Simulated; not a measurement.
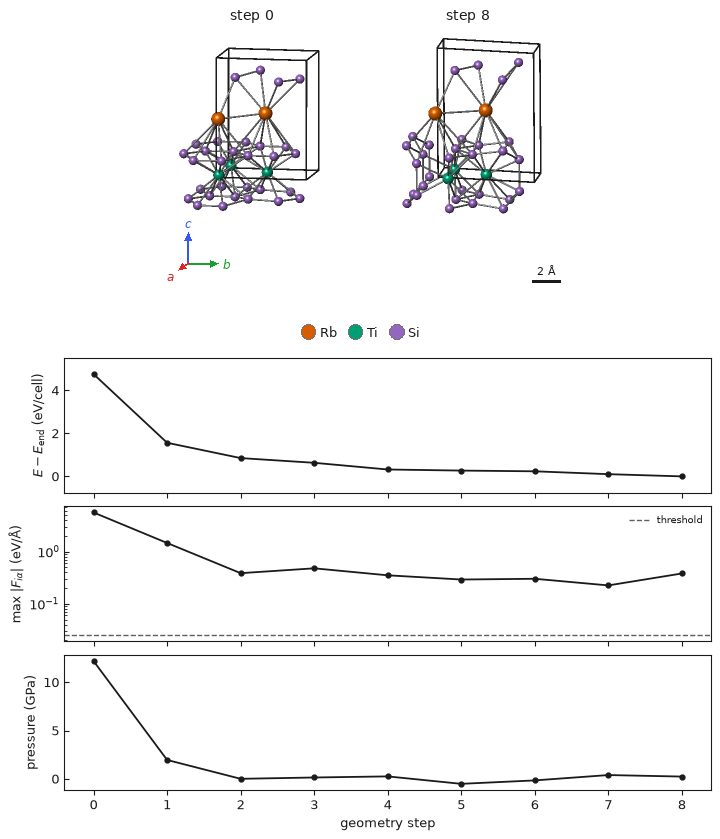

First and last geometry of a relaxation of a crystal of RbTiSi4 (a generated structure, set up in P1) (coarse preliminary run), with the history of the run. The picture is a ball-and-stick view of the cell of the calculation, seen slightly off an axis.

Level of theory: DFT PBE, scalar-relativistic, plane waves, PAW. Settings: plane-wave cutoff 420 eV; k-point mesh 6 × 4 × 4; occupations gaussian; smearing width 0.2 eV; no spin polarisation; cell and atoms relaxed; force threshold 0.025 eV/Å; at most 60 steps.

**Did the run converge, and what did it change?**

The run was cut off at its time limit before the relaxation converged, so the last structure is only a point on the way. A Si atom moves most relative to the cell: 0.98 Å roughly along [−3 −1 2]. Largest moves by element: Si 0.98 Å, Ti 0.85 Å, Rb 0.67 Å. The volume changes by +12.1 %, with a 3.876 → 3.746 Å (−3.4 %), b 6.830 → 7.516 Å (+10.0 %), c 8.906 → 9.622 Å (+8.0 %), α 88.9° → 89.8°, β 90.2° → 90.0°, γ 88.7° → 77.3°. Near-neighbour distances that change, for instance: Rb–Si 3.510 → 4.958 Å, Rb–Si 3.724 → 4.979 Å, Si–Ti 2.977 → 4.157 Å, Si–Ti 3.040 → 4.153 Å. Near contacts open: Si–Si (1.95 → 3.02 Å). Among the angles between lasting bonds that change: Rb–Si–Si 130.7° → 83.4°, Ti–Si–Si 68.1° → 114.1°, Rb–Si–Si 125.6° → 83.3°. The space group stays P1 (No. 1). Over 8 geometry steps the energy falls by 4.756 eV per cell of the calculation. The largest force component goes from 5.6 to 0.38 eV/Å. Pressure: 12.19 GPa at the start and 0.24 GPa at the end. Cost: 5.3 min on 1 thread of Intel(R) Xeon(R) 6975P-C (Granite Rapids) (shared host), peak memory 0.77 GiB.
